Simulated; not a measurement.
# Geometry relaxation, with input and output: BClF

- system: BClF, multiplicity 2
- method: B3LYP/def2-SVP, UKS

Figures and captions count atoms from 1; the log counts them from 0 in places.

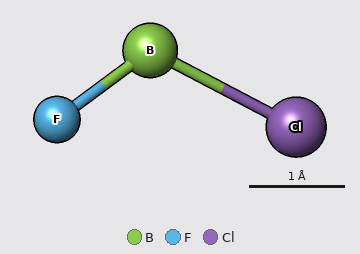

Figure 1. The structure as given in the input (ball-and-stick view, seen at a tilt). Bond lengths as drawn: B–Cl 1.77 Å and B–F 1.32 Å.

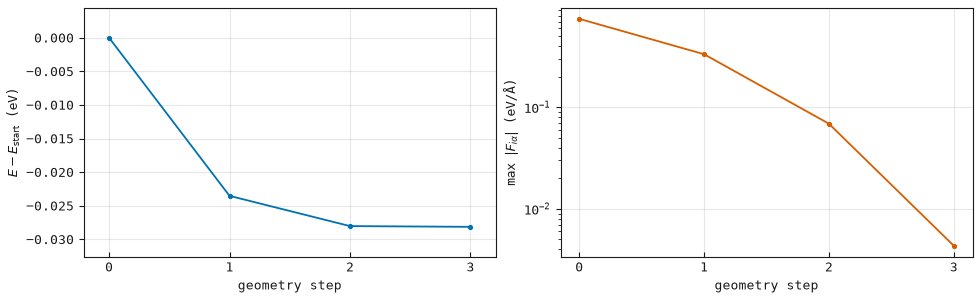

Figure 2. Progress of the relaxation, step by step (the first geometry is step 0 here and step 1 in the log).

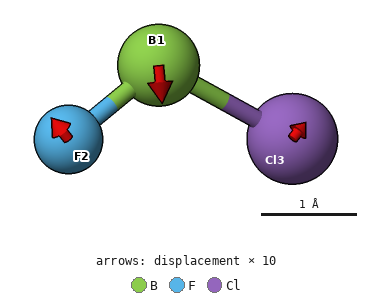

Figure 3. The starting structure with the displacements as red arrows, magnified 10 times (ball-and-stick view, seen at a tilt). The two geometries are laid on each other by the best rigid fit. Over 3 geometry steps the energy falls by 0.028 eV. The largest force component goes from 0.74 to 0.0043 eV/Å. B1 moves most after the best rigid fit: 0.042 Å. Largest moves by element: B 0.042 Å, F 0.032 Å, Cl 0.025 Å. Among the contacts that change: B1–F2 1.320 → 1.304 Å, B1–Cl3 1.765 → 1.751 Å. Among the angles that change: F2–B1–Cl3 117.7° → 122.6°. (Atoms are counted from 1 in the order of the input.)

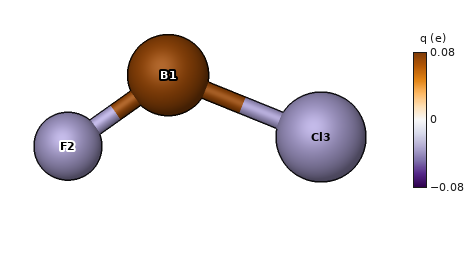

Figure 4. Mulliken charges, as the colour of each atom (ball-and-stick view, seen on its broad side; atoms are numbered from 1 in the order of the input). By element: B +0.08, F −0.04 and Cl −0.04 e.

The input that produced these results follows, with the program's output.

Input file:
```yaml
crystal:
  periodic: [false, false, false]
  atoms:
    - symbol: B
      position_ang: [-0.782400, 0.264900, -1.051400]
    - symbol: F
      position_ang: [-1.466600, -0.129900, -2.108800]
    - symbol: Cl
      position_ang: [-0.801800, 1.985600, -0.658500]
basis:
  gaussian:
    orbitals: def2-SVP
relax: {}
magnetization:
  spin_polarized: true
  initial_magnetization: 1
hamiltonian:
  xc: {name: B3LYP}
```

Launched with:
```bash
dft run in.yaml --threads 1 --pin off --max-ram 3480MiB --events-out events.jsonl --progress --plain --runs-dir runs
```

What the program printed:
```
The last accepted step is kept in runs//last_step.txt (removed where the run ends without a failure and the disk answers)
Functional definition: B3LYP
  name "B3LYP"
  parameter a0 = 0.2
  parameter ax = 0.72
  parameter ac = 0.81
  exchange = (1 - a0 - ax)*slater_x + ax*b88_x + a0*exact_x
  correlation = (1 - ac)*vwn_rpa_c + ac*lyp_c
476 factors; integrals over basis functions are off by at most 2.8e-4 eV
mean field evaluation 1: about -15909.0333 eV, gradient 1.7e1 eV
mean field evaluation 2: about -15907.3214 eV, gradient 3.0e1 eV
mean field evaluation 4: about -15910.0235 eV, gradient 4.8e-1 eV
mean field evaluation 8: about -15910.0594 eV, gradient 4.0e-2 eV
mean field evaluation 16: about -15910.0594 eV, gradient 6.2e-5 eV
mean field -15910.05936066 eV, -584.6838972786 hartree, gradient 6.2e-5 eV, S^2 0.751845; 0 other end points of the search recorded, 0 dependent functions left out
the calculation of the forces begins
reference -15910.05952472 eV, -584.6839033079 hartree; 16, 15 occupied and 30, 31 virtual orbitals, 476 factors
relax step   1: F+E_penalty+E_count = -15910.05936066 eV  Δ(F+E_penalty+E_count) = +0.000e0 eV  max|allowed force component| = 7.438e-1 eV/Å  Δτ_max = 0.0000 Å  (28 SCF iters, accepted)
these checks for a lower state are left out or cut short: starts, cluster_reference, orbital_swaps, neighbouring_geometries, increment
476 factors; integrals over basis functions are off by at most 2.8e-4 eV
mean field -15910.08289192 eV, -584.6847620365 hartree, gradient 1.1e-5 eV, S^2 0.751823; 0 other end points of the search recorded, 0 dependent functions left out
the calculation of the forces begins
reference -15910.08305557 eV, -584.6847680505 hartree; 16, 15 occupied and 30, 31 virtual orbitals, 476 factors
relax step   2: F+E_penalty+E_count = -15910.08289192 eV  Δ(F+E_penalty+E_count) = -2.353e-2 eV  max|allowed force component| = 3.334e-1 eV/Å  Δτ_max = 0.0269 Å  (33 SCF iters, accepted)
these checks for a lower state are left out or cut short: starts, cluster_reference, orbital_swaps, neighbouring_geometries, increment
476 factors; integrals over basis functions are off by at most 2.9e-4 eV
mean field evaluation 32: about -15910.0874 eV, gradient 1.1e-5 eV
mean field -15910.08739056 eV, -584.6849273585 hartree, gradient 1.1e-5 eV, S^2 0.751791; 0 other end points of the search recorded, 0 dependent functions left out
the calculation of the forces begins
reference -15910.08755430 eV, -584.6849333759 hartree; 16, 15 occupied and 30, 31 virtual orbitals, 476 factors
relax step   3: F+E_penalty+E_count = -15910.08739056 eV  Δ(F+E_penalty+E_count) = -4.499e-3 eV  max|allowed force component| = 6.894e-2 eV/Å  Δτ_max = 0.0143 Å  (33 SCF iters, accepted)
these checks for a lower state are left out or cut short: starts, cluster_reference, orbital_swaps, neighbouring_geometries, increment
476 factors; integrals over basis functions are off by at most 2.9e-4 eV
mean field -15910.08750073 eV, -584.6849314073 hartree, gradient 2.0e-5 eV, S^2 0.751792; 0 other end points of the search recorded, 0 dependent functions left out
the calculation of the forces begins
reference -15910.08766440 eV, -584.6849374218 hartree; 16, 15 occupied and 30, 31 virtual orbitals, 476 factors
relax step   4: F+E_penalty+E_count = -15910.08750073 eV  Δ(F+E_penalty+E_count) = -1.102e-4 eV  max|allowed force component| = 4.333e-3 eV/Å  Δτ_max = 0.0019 Å  (25 SCF iters, accepted)
476 factors; integrals over basis functions are off by at most 2.9e-4 eV
mean field -15910.08750073 eV, -584.6849314073 hartree, gradient 2.0e-5 eV, S^2 0.751792; 1 other end points of the search recorded, 0 dependent functions left out
the calculation of the forces begins
reference -15910.08766440 eV, -584.6849374218 hartree; 16, 15 occupied and 30, 31 virtual orbitals, 476 factors
Total energy: -15910.08766440 eV, -584.6849374218 hartree
Atom 0 at    -0.803624     0.292963    -1.074358 Å, force    -0.000047     0.003584     0.000809 eV/Å
Atom 1 at    -1.459283    -0.160658    -2.106033 Å, force     0.000297     0.000749     0.000600 eV/Å
Atom 2 at    -0.787893     1.988295    -0.638308 Å, force    -0.000250    -0.004333    -0.001409 eV/Å
Dipole moment:    -0.001967     0.030663     0.004724 e Å
```

Trajectory as extended XYZ (Å, eV, eV/Å), 4 frames, from step=1 to step=4:
```
3
Properties=species:S:1:pos:R:3:forces:R:3 step=1 energy=-15910.05936
B    -0.7824    0.2649   -1.0514   -0.6064   0.4422  -0.7438
F    -1.4666   -0.1299   -2.1088    0.4374  -0.1649   0.5741
Cl   -0.8018    1.9856   -0.6585    0.1690  -0.2773   0.1697
3
Properties=species:S:1:pos:R:3:forces:R:3 step=2 energy=-15910.08289
B    -0.7961    0.2825   -1.0664   -0.2710   0.1934  -0.3334
F    -1.4628   -0.1529   -2.1091    0.2218   0.0174   0.3158
Cl   -0.7918    1.9911   -0.6432    0.0492  -0.2108   0.0177
3
Properties=species:S:1:pos:R:3:forces:R:3 step=3 energy=-15910.08739
B    -0.8035    0.2917   -1.0745    0.0368   0.0533   0.0647
F    -1.4589   -0.1591   -2.1051   -0.0418  -0.0419  -0.0689
Cl   -0.7884    1.9880   -0.6391    0.0050  -0.0114   0.0042
3
Properties=species:S:1:pos:R:3:forces:R:3 step=4 energy=-15910.08750
B    -0.8036    0.2930   -1.0744    0.0000   0.0036   0.0008
F    -1.4593   -0.1607   -2.1060    0.0003   0.0007   0.0006
Cl   -0.7879    1.9883   -0.6383   -0.0003  -0.0043  -0.0014
```

Summary:

- outcome: converged
- total energy: −584.684937 hartree
- basis functions: 46
- largest force: 0.005 eV/Å
- ⟨S²⟩: 0.752
- SCF solution under orbital rotations: stable
- dipole moment: 0.15 D
- hardware: 1 thread of AMD EPYC (Zen 5), 176 GiB of memory available, shared host
- wall time: 2.9 s
- peak memory: 0.12 GiB
